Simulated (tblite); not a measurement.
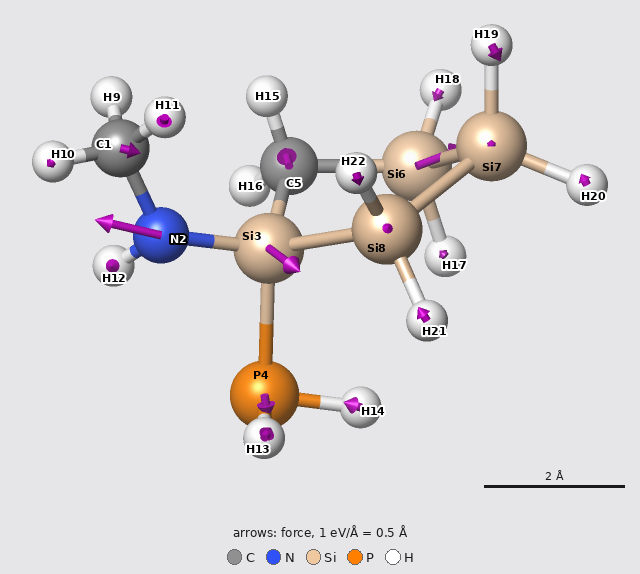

Starting geometry of C2H14NPSi4 with the computed forces as purple arrows. A ball-and-stick model, seen at a tilt.

All numbers below come from tblite 0.8.0, GFN2-xTB geometry optimisation, gas phase. 

> What follows when this structure is relaxed?

It isn't relaxed: the largest force vector, on N2, is 2.00 eV/Å. The final displacements have little in common with the starting forces (cosine between the two patterns 0.23). After 97 geometry steps the energy has fallen by 43.9 kJ/mol. The atom that moves furthest after the best rigid fit is H10 (0.41 Å). By element the largest moves are H 0.41 Å, C 0.19 Å, P 0.18 Å, Si 0.18 Å, N 0.11 Å. Some distances before and after: Si3–C5 1.856 → 1.939 Å, C5–Si6 1.865 → 1.915 Å, N2–Si3 1.692 → 1.727 Å, Si7–H19 1.499 → 1.470 Å. Bond angles that change, for instance: Si3–N2–H12 109.1° → 118.8°, Si3–C5–Si6 107.3° → 116.3°, H19–Si7–H20 111.3° → 102.8°. Cost: 1.4 s on 1 thread of Arm Neoverse V1 (shared host).
